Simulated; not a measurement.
CH4NPSi (SMILES N#C[SiH2]P)

```json
{"atom": "N", "x (Å)": "2.0104", "y (Å)": "-0.5900", "z (Å)": "2.1125"}
{"atom": "C", "x (Å)": "1.2850", "y (Å)": "-0.0989", "z (Å)": "1.3310"}
{"atom": "Si", "x (Å)": "0.1232", "y (Å)": "0.6340", "z (Å)": "0.0720"}
{"atom": "P", "x (Å)": "-1.3996", "y (Å)": "-0.9811", "z (Å)": "-0.4280"}
{"atom": "H", "x (Å)": "0.9681", "y (Å)": "1.1073", "z (Å)": "-1.0750"}
{"atom": "H", "x (Å)": "-0.5650", "y (Å)": "1.7969", "z (Å)": "0.7234"}
{"atom": "H", "x (Å)": "-0.4476", "y (Å)": "-1.7032", "z (Å)": "-1.2345"}
{"atom": "H", "x (Å)": "-1.8823", "y (Å)": "-0.2224", "z (Å)": "-1.5572"}
```

Level of theory: RKS PBE-D4/def2-SVP.

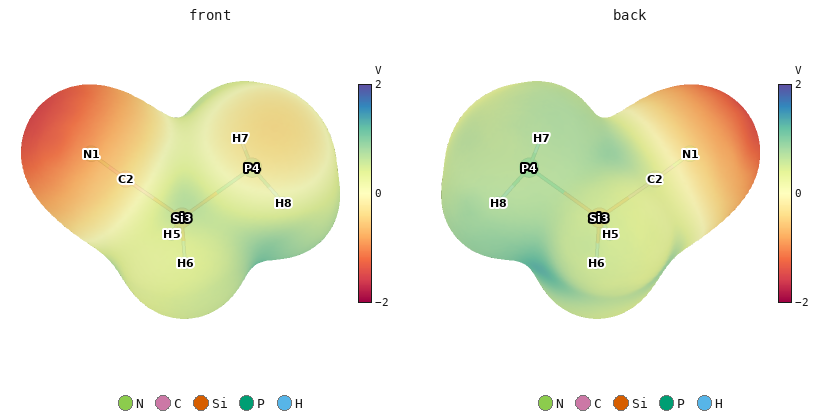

Figure 1. The molecular electrostatic potential painted on the density surface at 0.001 e/bohr³, seen from the front and from behind; red is negative and blue positive.

**Describe the electrostatic potential map.**

The most negative region (about −1.5 V) lies over N1, the most positive (about +1.2 V) over Si3. N1 is a likely acceptor of a hydrogen bond.

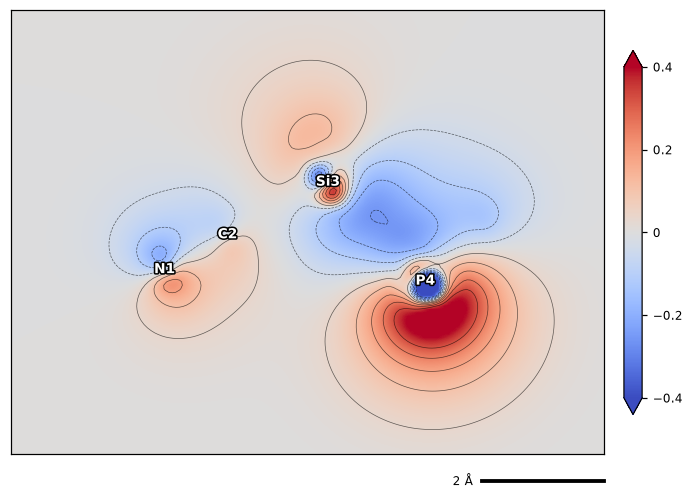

Figure 2. One frontier orbital on the plane of atoms C2, Si3 and P4 (values in Å⁻³ᐟ²; the overall sign is arbitrary).

**Which orbital is it: HOMO or LUMO?**

The HOMO, at −7.09 eV. Its weight (Hirshfeld) is mainly on P4 (about 70 %) and Si3 (about 15 %); largely a lone pair of P4.

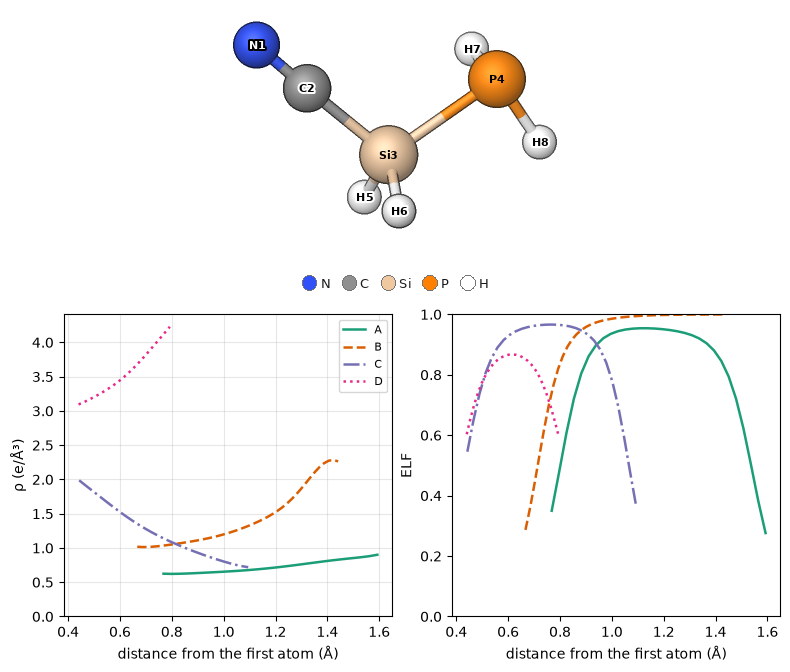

Figure 3. Total electron density and ELF along straight lines between neighbouring atoms. The curves leave out the atomic cores. The structure is drawn too.

**Which curve belongs to which contact (C–N, C–Si, P–H and Si–P)? The first atom named is at distance zero.**

Curve A: Si–P (2.28 Å): ρ is about 0.69 e/Å³ halfway, with its minimum of 0.62 e/Å³ about 0.8 Å from Si; the ELF peaks at about 0.95 between the atoms (a covalent bond). Curve B: P–H (1.44 Å): ρ at the midpoint is about 1 e/Å³; the ELF climbs to about 1 towards the hydrogen, as it does in any bond to H. Curve C: C–Si (1.86 Å): the density is about 0.89 e/Å³ at the midpoint; the ELF peaks at about 0.95 between the atoms, as expected for a covalent bond. Curve D: C–N (1.17 Å): ρ at the midpoint is about 3.4 e/Å³; the ELF peaks at about 0.85 between the atoms: a multiple bond.

Run time: the PBE-D4/def2-SVP relaxation behind this (8 atoms in its input) took 17 s on one thread of Intel Xeon Platinum 8375C (Ice Lake), with a peak memory of 0.16 GiB. Launch command: `dft run input.yaml --threads 1 --pin off --max-ram 2048MiB --backend cpu --events-out ev --progress --plain --runs-dir out`. The host was shared, so the time is rough. The program was a development build.
